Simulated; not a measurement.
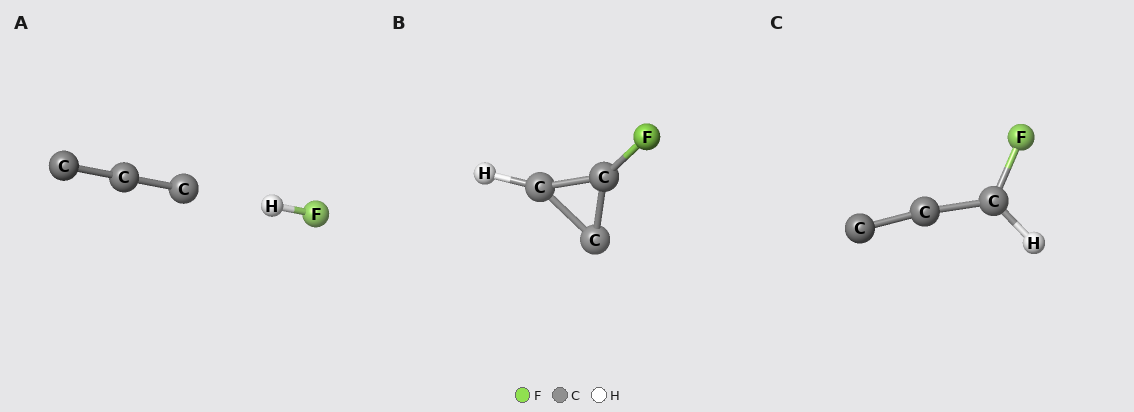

3 stationary structures of one formula. Geometries: PBE0-D4/def2-TZVP. Electronic energies: ωB97M-V/def2-TZVPP, without zero-point energy. No frequency run is at hand to confirm each as a minimum.

Question: Rank them by energy, lowest first.

Answer: B is lowest (Cs); C lies 0.560 eV above it (Cs), A lies 2.657 eV above it (C∞v).

Run times: 3 timed runs behind this (wB97M-V/def2-TZVPP; inputs of 5 atoms) took 1.6 to 2 s of wall time each, on 2 threads of Intel Xeon 6975P-C. The hosts were shared, and the program was a development build.
